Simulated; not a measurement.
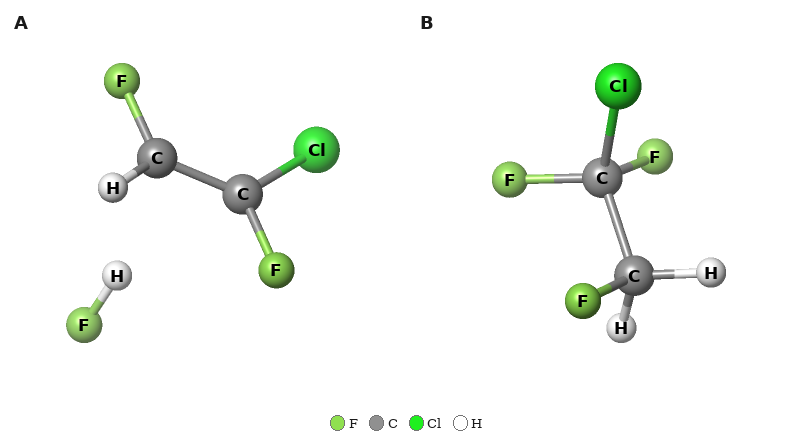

2 stationary structures of one formula. Geometries: PBE0-D4/def2-TZVP. Electronic energies: CCSD(T)/CBS (MP2 limit from def2-TZVPP and def2-QZVPP plus CCSD(T) − MP2), without zero-point energy. Each is one conformer, not always the lowest.

### Which is lowest in energy, and by how much?

B is lowest (C1, a minimum); A lies 104.7 kJ/mol above it (C1, a minimum).

Give E(B) − E(A) in kJ/mol at these levels too: B3LYP-D4/def2-TZVPP; r2SCAN0-D4/def2-TZVPP; B2PLYP (frozen core)/def2-TZVPP; PBE-D4/STO-3G; SPW92 (LDA)/def2-SVP; PBE-QIDH (frozen core)/def2-TZVPP; RHF-MP2 (frozen core)/def2-QZVPP; CCSD(T)/CBS (MP2 limit from def2-TZVPP and def2-QZVPP plus CCSD(T) − MP2).

```tsv
level	E(B) − E(A) (kJ/mol)
B3LYP-D4/def2-TZVPP	−97.7
r2SCAN0-D4/def2-TZVPP	−121.2
B2PLYP (frozen core)/def2-TZVPP	−101.9
PBE-D4/STO-3G	−255.6
SPW92 (LDA)/def2-SVP	−159.9
PBE-QIDH (frozen core)/def2-TZVPP	−119.0
RHF-MP2 (frozen core)/def2-QZVPP	−103.0
CCSD(T)/CBS (MP2 limit from def2-TZVPP and def2-QZVPP plus CCSD(T) − MP2)	−104.7
```

Cost: 14 of the runs behind this (inputs of 8 atoms) needed 0.53 to 19 s of wall time each (median 3.7 s), on 4 threads of virtual AMD Turin. Among them: PBE-D4/STO-3G (2 runs), 0.53 to 0.55 s each; MP2/def2-QZVPP (2 runs), 16 to 19 s each. This isn't a like-for-like benchmark. The hosts were shared, and the program was a development build.
